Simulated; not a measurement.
**Single-point calculation, with input and output: GaP2**

The run: single-point calculation of GaP2 (6 atoms in the cell). Method and program: DFT PBE, scalar-relativistic, plane waves, PAW, no spin polarisation.

The structure was made by swapping elements on the sites of another compound; it need not be a known phase. It belongs to a series of runs on one base structure; here: Cr2B type (I4/mcm, No. 140). Figures and captions count atoms from 1; the log counts them from 0 in places.

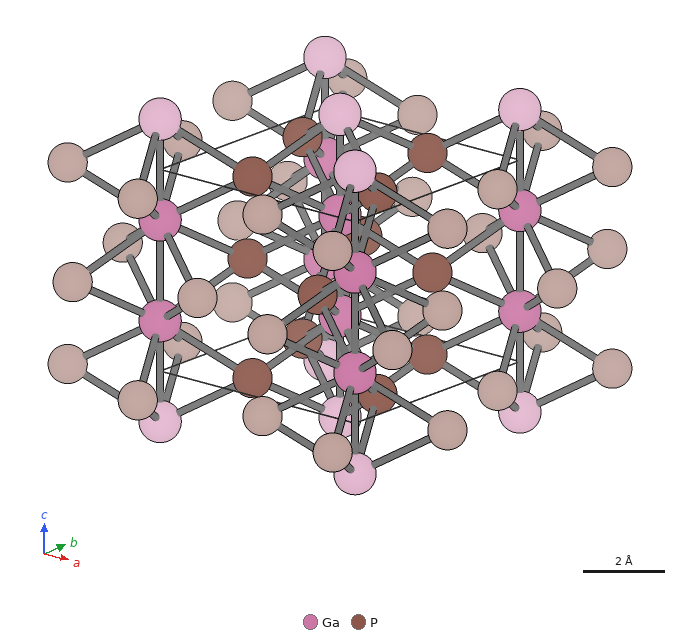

Figure 1. The structure as given in the input (ball-and-stick view of the cell 2 times as large as that of the calculation, set on its symmetry axes, seen at an oblique angle; neighbours outside the cell are drawn fainter).

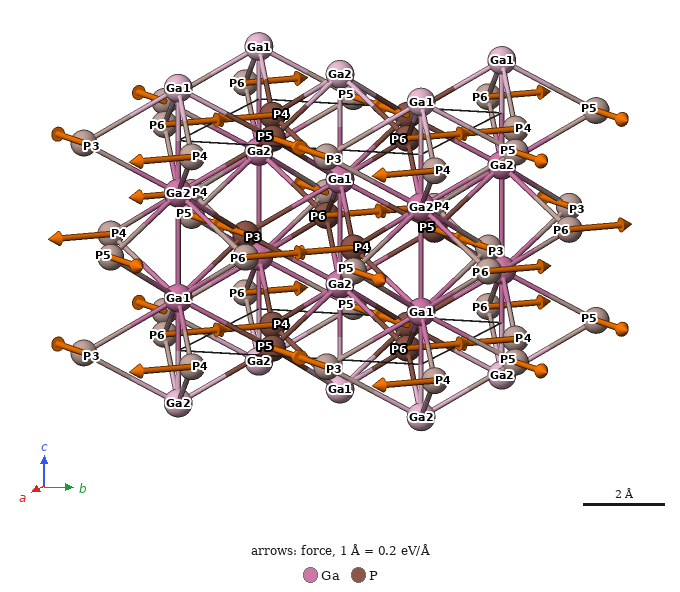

Figure 2. Forces on the atoms as orange arrows (ball-and-stick view of the cell 2 times as large as that of the calculation, set on its symmetry axes, seen slightly off an axis; neighbours outside the cell are drawn fainter; atoms are numbered from 1 in the order of the input). The largest act on all 4 P atoms (0.35 eV/Å). The geometry is not a stationary point of this energy.

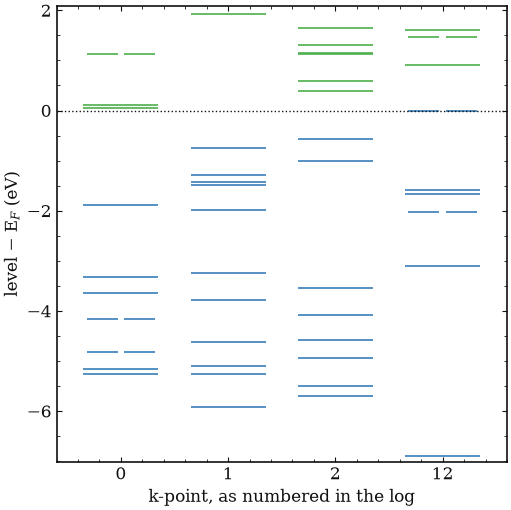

Figure 3. Kohn–Sham levels near the Fermi level (dotted) at the few k-points that the log prints; levels within 0.02 eV of each other stand side by side. The system is metallic on the full mesh.

The input and output of the run follow.

### The input
```yaml
crystal:
  lattice:
    - [-3.1644635749, 3.1644635749, 2.6341031416]
    - [3.1644635749, -3.1644635749, 2.6341031416]
    - [3.1644635749, 3.1644635749, -2.6341031416]
  atoms:
    - { symbol: Ga, position: [0.25, 0.25, 0.0] }
    - { symbol: Ga, position: [0.75, 0.75, 0.0] }
    - { symbol: P, position: [0.667, 0.167, 0.834] }
    - { symbol: P, position: [0.167, 0.333, 0.5] }
    - { symbol: P, position: [0.333, 0.833, 0.166] }
    - { symbol: P, position: [0.833, 0.667, 0.5] }
basis:
  ecutwfc: 420
kpoints:
  mp_grid: { grid: [4, 4, 4] }
hamiltonian:
  xc: pbe
scf:
  occupations: { method: gaussian, width: 0.1 }
  lower_state_search: "off"
output:
  forces: true
  stress: true
  eigenvalues: true
```

Command:
```bash
dft run input.yaml --threads 1 --pin off --max-ram 2560MiB --backend cpu --events-out ev --progress --plain --runs-dir out
```

### Output
```
Engine: dft, x86_64-unknown-linux-gnu
Pseudopotentials: kind: paw
Pseudopotential: Ga, paw, valence charge 13, recommended cutoff 420 eV (normal), Ga.paw
Pseudopotential: P, paw, valence charge 5, recommended cutoff 420 eV (normal), P.paw
Functional definition: PBE
  parameter kappa = 0.804
  parameter beta = 0.06672455060314922
  exchange = pbe_x(kappa = kappa, mu = beta*pi^2/3)
  correlation = pbe_c(beta = beta)
Crystal: 6 atoms, lattice volume = 105.510 Å³
Basis set: ecut = 420 eV, 2089 PW (Γ), exchange–correlation on 72×72×72 points (8 copies of the dense FFT grid, shifted against one another)
Bands: 29, of which v1, the nominal top of the filled ones, is band 23 counted from 1 (22 counted from 0)
Symmetry: 16 space group operations
Space group: I4/mcm (ITA 140), of the structure as read, at distance tolerance 4.7e-5 Å
k-points: 13 of 64
Non-local potential: Ga, projectors of the file, l = 0: 2, l = 1: 2, l = 2: 3, l = 3: 1
Non-local potential: P, projectors of the file, l = 0: 2, l = 1: 2, l = 2: 2
PAW form: soft (Blöchl's): semilocal exchange-correlation on the pseudo side does not see the compensation charge
PAW one-centre angular grid: Ga, 590 points (default); XC on 64 Gauss nodes
PAW one-centre angular grid: P, 110 points (default); XC on 64 Gauss nodes
Initial density: superposition of atomic densities (neutral atoms: chi_scale 0, normalization atom), corrected by the library's trained network
Initial wavefunctions: pseudopotential atomic-orbital guess
Functional: x = pbe(κ = 0.804, μ = 0.2195149727645171), c = pbe(β = 0.06672455060314922)
SCF iter   1: F=—  HF=-10584.547801 eV  |F-HF|=—  |Δ(HF+E_count)|=         —  Δρ=3.04e-3  dr2=4.60e-3  ethr=1.77e-3  ⟨swp⟩=7.5  Hψ=1829  notcnv=0
preconditioner: auto → Kerker (q_TF=auto, 2.376 Å⁻¹)  [metal: Δε(μ)=0.026 eV  Ē_g=11.351 eV  σ=0.100 eV  W_gap=0.14  n_scr=16 (ndim 8)  ℏωp=24.5 eV  f_vac=0.000  D(μ)=3.65/eV (n_scr^D=18)]
SCF iter   2: F=—  HF=-10584.546380 eV  |F-HF|=—  |Δ(HF+E_count)|=   1.42e-3  Δρ=1.40e-3  dr2=1.41e-3  ethr=1.00e-5  ⟨swp⟩=2.0  Hψ=778  notcnv=0
SCF iter   3: F=—  HF=-10584.546512 eV  |F-HF|=—  |Δ(HF+E_count)|=   1.32e-4  Δρ=7.52e-4  dr2=3.01e-4  ethr=3.06e-6  ⟨swp⟩=2.2  Hψ=643  notcnv=0
SCF iter   4: F=—  HF=-10584.546432 eV  |F-HF|=—  |Δ(HF+E_count)|=   8.06e-5  Δρ=1.47e-4  dr2=1.83e-5  ethr=6.55e-7  ⟨swp⟩=2.8  Hψ=657  notcnv=0
SCF iter   5: F=—  HF=-10584.546433 eV  |F-HF|=—  |Δ(HF+E_count)|=   8.04e-7  Δρ=4.69e-5  dr2=1.57e-6  ethr=3.98e-8  ⟨swp⟩=2.2  Hψ=657  notcnv=0
SCF iter   6: F=-10584.546433 eV  HF=-10584.546433 eV  |F-HF|=4.96e-8  |Δ(HF+E_count)|=   1.06e-7  Δρ=1.05e-5  dr2=7.43e-8  ethr=2.17e-10  ⟨swp⟩=7.5  Hψ=1978  notcnv=0
SCF 1 converged in 6 iterations: F = -10584.546433 eV  dr2 = 7.43e-8
  greatest PAW one-centre occupation: 0.995 electrons in one spin orbital (limit 2), on the Ga atom at site 1 (counted from 0), in its partial waves of l = 2
SCF converged after 6 iterations
Free energy (F): -10584.546433 eV
Harris-Foulkes:  -10584.546433 eV  (|F-HF|=4.96e-8)
Internal energy: -10584.527992 eV  (E = F + TS)
E sigma→0 (E₀):  -10584.537213 eV
Entropy (-TS):   -0.018440 eV (-3.073 meV/atom)
Fermi energy:    9.022611 eV
--- Per-component energies (eV) ---
  E_band       = -30.231317
  E_kinetic    = 498.413311
  E_local      = -4589.934237  (includes V_loc(G=0)·N_el)
  E_nonlocal   = 985.943437
  E_hartree    = 2140.346860
  E_xc         = -377.476092
  E_vxc        = -350.704814  (∫ρ·V_xc dr)
  E_paw        = -6255.939609  (= ΣΔE_a)
  E_vpaw       = -854.661487  (= ΣTr[D̂ρ^β])
  E_aug_tail   = -0.000203  (compensation charges beyond the density's cutoff)
  E_ewald      = -2985.881460
  E_smearing   = -0.018440  (= −TS)
  E_closure    = -0.000000  (closes the sum)
  Σ components = -10584.546433   (vs F -10584.546433, Δ=0.00e0)
--- Forces (eV/Å), atoms counted from 1 ---
  atom   1  Ga    -0.00000000     0.00000000    -0.00000000
  atom   2  Ga     0.00000000     0.00000000     0.00000000
  atom   3  P     -0.24724395    -0.24724395     0.00000000
  atom   4  P      0.24724395    -0.24724395     0.00000000
  atom   5  P      0.24724395     0.24724395     0.00000000
  atom   6  P     -0.24724395     0.24724395    -0.00000000
  max |Σ_I F_I| component: 1.25e-16 eV/Å
--- Stress (GPa, compression-positive) ---
       -4.617272       0.000000       0.000000
        0.000000      -4.617272       0.000000
        0.000000       0.000000       2.002049
  P = ⅓ Tr σ = -2.4108 GPa (-24.108 kbar)
--- Band table (eV; the first three rows and the last of 13) ---
  k-point 0: bands = ["-6.3447", "-6.2179", "-6.2179", "-6.0907", "-6.0111", "-5.9713", "-5.9678", "-5.8978", "-5.8978", "-5.7959", "-4.7622", "-0.2390", "0.5109", "0.5109", "3.7690", "3.8568", "4.1922", "4.1922", "4.8662", "4.8662", "5.3832", "5.6961", "7.1435", "9.0732", "9.1400", "10.1434", "10.1434", "11.7626", "15.2638"]
  k-point 1: bands = ["-6.3443", "-6.2212", "-6.2007", "-6.0761", "-6.0175", "-5.9740", "-5.9689", "-5.8987", "-5.8978", "-5.8001", "-4.3421", "-1.2882", "0.1939", "0.2827", "3.0983", "3.7660", "3.9317", "4.3926", "5.2436", "5.7747", "7.0354", "7.5306", "7.5993", "7.7262", "8.2730", "10.9486", "11.1647", "11.5097", "13.4500"]
  k-point 2: bands = ["-6.3439", "-6.2244", "-6.1829", "-6.0633", "-6.0244", "-5.9805", "-5.9665", "-5.8996", "-5.8977", "-5.8040", "-3.1993", "-3.0051", "0.0363", "0.0756", "3.3177", "3.5235", "4.0782", "4.4507", "4.9339", "5.4853", "8.0139", "8.4473", "9.4073", "9.6177", "10.1447", "10.1763", "10.3220", "10.6791", "11.1661"]
  k-point 12: bands = ["-6.3431", "-6.1862", "-6.1862", "-6.0474", "-6.0171", "-5.9914", "-5.9627", "-5.8995", "-5.8995", "-5.8146", "-2.0850", "-2.0850", "-1.1471", "-0.7265", "-0.6376", "2.1272", "5.9232", "6.9939", "6.9939", "7.3491", "7.4421", "9.0111", "9.0111", "9.9308", "10.4843", "10.4843", "10.6375", "11.9329", "13.0968"]
```

### Key numbers

| quantity | value |
| --- | --- |
| outcome | converged |
| space group (tolerance 0.01 Å) | I4/mcm (140) |
| electrons treated | 46 |
| free energy | −10584.5464 eV |
| Fermi energy | 9.023 eV |
| gap on the k-point mesh | none (metallic) |
| pressure | −2.41 GPa |
| largest force (length of the vector) | 0.350 eV/Å |
| hardware | 1 thread of Intel Xeon (Granite Rapids), 176 GiB of memory available, shared host |
| wall time | 2.4 s |
| peak memory | 0.38 GiB |
